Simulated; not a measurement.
# KRu4: a trial structure relaxed

Aim: relax a trial structure of KRu4 and see where it ends.

Computed with an electronic-structure code (DFT PBE, scalar-relativistic, plane waves, PAW, unless a step's input says otherwise).

## (1) Starting point

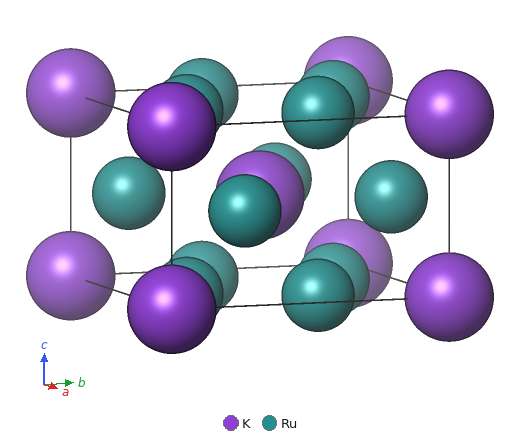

The starting structure, seen slightly off an axis (potassium purple, ruthenium teal). Atoms on the faces are drawn again on the opposite ones. The cell drawn here is the conventional one.

Coordinates:

```
K Ru
1.0
    -3.16306    3.16306    1.97198
     3.16306   -3.16306    1.97198
     3.16306    3.16306   -1.97198
K Ru
1 4
Cartesian
  0.0000 0.0000 0.0000
  1.2652 3.7957 0.0000
  0.6326 1.8978 1.9720
  1.8978 -0.6326 1.9720
  2.5304 1.2652 0.0000
```

A structure generator made this guess: species swapped into a database cell of LuAg4 (I4/m, No. 87), with K on the Lu sites and Ru on the Ag sites. Its size is a rough estimate.

## (2) A first look at the guess

Contents of input.yaml:

```yaml
crystal:
  lattice:
    - [-3.16305979, 3.16305979, 1.97198023]
    - [3.16305979, -3.16305979, 1.97198023]
    - [3.16305979, 3.16305979, -1.97198023]
  atoms:
    - { symbol: K, position: [0.0, 0.0, 0.0] }
    - { symbol: Ru, position: [0.60000002, 0.2, 0.80000001] }
    - { symbol: Ru, position: [0.8, 0.60000002, 0.40000002] }
    - { symbol: Ru, position: [0.39999998, 0.8, 0.19999999] }
    - { symbol: Ru, position: [0.2, 0.39999998, 0.59999998] }
basis:
  ecutwfc: 420
kpoints:
  mp_grid: { grid: [6, 6, 6] }
hamiltonian:
  xc: pbe
scf:
  occupations: { method: gaussian, width: 0.1 }
  lower_state_search: "off"
output:
  forces: true
  stress: true
  eigenvalues: true
```

Launch:

```bash
> dft run input.yaml --threads 1 --pin off --max-ram 2560MiB --backend cpu --events-out ev --progress --plain --runs-dir out
```

The log of the run:

```text
Warning: RAYON_NUM_THREADS=1 ignored (pool sized by the plan → 1); use --threads N
Engine: dft, x86_64-unknown-linux-gnu
Pseudopotentials: kind: paw
Pseudopotential: K, paw, valence charge 9, recommended cutoff 420 eV (normal), K.paw
Pseudopotential: Ru, paw, valence charge 16, recommended cutoff 420 eV (normal), Ru.paw
Functional definition: PBE
  parameter kappa = 0.804
  parameter beta = 0.06672455060314922
  exchange = pbe_x(kappa = kappa, mu = beta*pi^2/3)
  correlation = pbe_c(beta = beta)
Crystal: 5 atoms, lattice volume = 78.918 Å³
Basis set: ecut = 420 eV, 1551 PW (Γ), exchange–correlation on 72×72×72 points (8 copies of the dense FFT grid, shifted against one another)
Bands: 44, of which v1, the nominal top of the filled ones, is band 37 counted from 1 (36 counted from 0)
Symmetry: 8 space group operations
Space group: I4/m (ITA 87), of the structure as read, at distance tolerance 4.3e-5 Å
k-points: 36 of 216
Non-local potential: K, projectors of the file, l = 0: 3, l = 1: 2, l = 2: 2
Non-local potential: Ru, projectors of the file, l = 0: 3, l = 1: 2, l = 2: 2, l = 3: 1
PAW form: soft (Blöchl's): semilocal exchange-correlation on the pseudo side does not see the compensation charge
PAW one-centre angular grid: K, 110 points (default); XC on 64 Gauss nodes
PAW one-centre angular grid: Ru, 590 points (default); XC on 64 Gauss nodes
Initial density: superposition of atomic densities (neutral atoms: chi_scale 0, normalization atom), corrected by the library's trained network
Initial wavefunctions: pseudopotential atomic-orbital guess
Functional: x = pbe(κ = 0.804, μ = 0.2195149727645171), c = pbe(β = 0.06672455060314922)
SCF iter   1: F=—  HF=-25045.881519 eV  |F-HF|=—  |Δ(HF+E_count)|=         —  Δρ=1.13e-2  dr2=3.11e-2  ethr=1.77e-3  ⟨swp⟩=5.6  Hψ=5708  notcnv=0
preconditioner: auto → Kerker (q_TF=auto, 2.693 Å⁻¹)  [metal: Δε(μ)=0.040 eV  Ē_g=5.562 eV  σ=0.100 eV  W_gap=0.22  n_scr=16 (ndim 8)  ℏωp=26.1 eV  f_vac=0.000  D(μ)=8.88/eV (n_scr^D=142)]
SCF iter   2: F=—  HF=-25045.878700 eV  |F-HF|=—  |Δ(HF+E_count)|=   2.82e-3  Δρ=5.70e-3  dr2=9.01e-3  ethr=4.25e-5  ⟨swp⟩=1.3  Hψ=1884  notcnv=0
SCF iter   3: F=—  HF=-25045.877978 eV  |F-HF|=—  |Δ(HF+E_count)|=   7.22e-4  Δρ=7.54e-4  dr2=3.02e-4  ethr=1.23e-5  ⟨swp⟩=2.4  Hψ=2423  notcnv=0
SCF iter   4: F=—  HF=-25045.877970 eV  |F-HF|=—  |Δ(HF+E_count)|=   8.22e-6  Δρ=1.58e-4  dr2=1.52e-5  ethr=4.14e-7  ⟨swp⟩=2.6  Hψ=2745  notcnv=0
SCF iter   5: F=—  HF=-25045.877969 eV  |F-HF|=—  |Δ(HF+E_count)|=   1.41e-6  Δρ=4.17e-5  dr2=7.95e-7  ethr=2.08e-8  ⟨swp⟩=2.3  Hψ=2348  notcnv=0
SCF iter   6: F=-25045.877969 eV  HF=-25045.877969 eV  |F-HF|=2.21e-9  |Δ(HF+E_count)|=   1.28e-7  Δρ=9.71e-6  dr2=4.55e-8  ethr=1.37e-10  ⟨swp⟩=7.6  Hψ=6662  notcnv=0
SCF 1 converged in 6 iterations: F = -25045.877969 eV  dr2 = 4.55e-8
SCF converged after 6 iterations
Free energy (F): -25045.877969 eV
Harris-Foulkes:  -25045.877969 eV  (|F-HF|=2.21e-9)
Internal energy: -25045.833316 eV  (E = F + TS)
E sigma→0 (E₀):  -25045.855642 eV
Entropy (-TS):   -0.044653 eV (-8.931 meV/atom)
Fermi energy:    18.046030 eV
--- Per-component energies (eV) ---
  E_band       = -488.655302
  E_kinetic    = 2314.363532
  E_local      = -6330.867240  (includes V_loc(G=0)·N_el)
  E_nonlocal   = 1394.838564
  E_hartree    = 2085.850502
  E_xc         = -893.729656
  E_vxc        = -1116.871655  (∫ρ·V_xc dr)
  E_paw        = -14628.808472  (= ΣΔE_a)
  E_vpaw       = -921.815450  (= ΣTr[D̂ρ^β])
  E_aug_tail   = -0.000638  (compensation charges beyond the density's cutoff)
  E_ewald      = -8987.479906
  E_smearing   = -0.044653  (= −TS)
  E_closure    = -0.000000  (closes the sum)
  Σ components = -25045.877969   (vs F -25045.877969, Δ=0.00e0)
--- Forces (eV/Å), atoms counted from 1 ---
  atom   1  K     -0.00000000     0.00000000     0.00000000
  atom   2  Ru    -1.27037813    -0.50849639     0.00000000
  atom   3  Ru    -0.50849639     1.27037813     0.00000000
  atom   4  Ru     1.27037813     0.50849639     0.00000000
  atom   5  Ru     0.50849639    -1.27037813    -0.00000000
  max |Σ_I F_I| component: 2.22e-16 eV/Å
--- Stress (GPa, compression-positive) ---
       -1.637594       0.000000      -0.000000
       -0.000000      -1.637594       0.000000
       -0.000000       0.000000       0.649979
  P = ⅓ Tr σ = -0.8751 GPa (-8.751 kbar)
--- Band table (eV; the first three rows and the last of 36) ---
  k-point 0: bands = ["-54.3798", "-54.2837", "-54.2835", "-54.2835", "-24.5542", "-24.5078", "-24.3887", "-24.3887", "-24.3826", "-24.3826", "-24.3797", "-24.2433", "-24.1949", "-24.1043", "-24.0886", "-24.0886", "-11.2884", "4.7574", "4.7574", "4.8659", "12.1197", "14.5705", "14.5705", "14.8472", "15.0298", "15.3711", "15.3711", "15.5076", "15.6266", "16.0623", "16.2803", "16.3417", "16.3417", "17.2505", "17.2505", "17.9783", "18.1229", "18.3009", "18.3009", "19.4264", "19.5449", "20.0146", "22.6217", "25.0556"]
  k-point 1: bands = ["-54.3749", "-54.2953", "-54.2827", "-54.2777", "-24.5502", "-24.5083", "-24.4390", "-24.3973", "-24.3832", "-24.3626", "-24.3155", "-24.2332", "-24.2011", "-24.1164", "-24.1113", "-24.0867", "-11.2849", "4.7273", "4.7664", "4.8747", "12.4175", "14.1810", "14.5040", "14.5257", "15.0363", "15.1639", "15.4245", "15.5604", "15.8236", "16.0976", "16.0981", "16.3585", "17.1729", "17.1826", "17.3958", "17.8440", "17.9998", "18.2740", "18.4945", "19.2742", "19.4964", "20.0573", "22.1025", "24.7247"]
  k-point 2: bands = ["-54.3622", "-54.3116", "-54.2805", "-54.2764", "-24.5677", "-24.4786", "-24.4753", "-24.3886", "-24.3845", "-24.3186", "-24.2550", "-24.2339", "-24.2082", "-24.1815", "-24.1305", "-24.0838", "-11.2779", "4.6703", "4.7846", "4.8924", "13.1256", "13.7285", "14.0739", "14.3824", "14.9584", "15.1174", "15.3585", "15.6360", "15.7721", "15.8506", "16.4239", "16.6013", "17.0904", "17.5654", "17.6677", "17.7946", "17.9840", "18.2584", "18.6678", "19.0094", "19.4519", "19.8721", "22.0851", "24.0996"]
  k-point 35: bands = ["-54.3170", "-54.3170", "-54.3161", "-54.2809", "-24.5685", "-24.4642", "-24.4483", "-24.3995", "-24.3995", "-24.2280", "-24.2254", "-24.2254", "-24.2031", "-24.2031", "-24.1842", "-24.1597", "-11.2627", "4.7061", "4.7061", "4.9298", "13.4569", "13.8631", "14.3802", "14.4156", "14.4156", "14.6601", "14.7275", "15.5431", "15.5431", "15.5444", "16.7296", "16.7296", "17.4940", "17.9413", "18.2743", "18.3583", "18.6634", "18.6634", "19.1445", "19.3326", "19.3326", "19.9351", "20.4378", "20.4378"]
```

Run time: 5 s. Hardware: 1 thread of Intel Xeon Platinum 8259CL at 2.50GHz (Skylake/Cascade Lake), shared host; peak memory 0.43 GiB.

Read-out: pressure -0.9 GPa, largest force 1.37 eV/Å, gap on this mesh none (metal). A guess like this is first relaxed loosely on the coarse mesh.

(Part 1 of 3 ends here.)
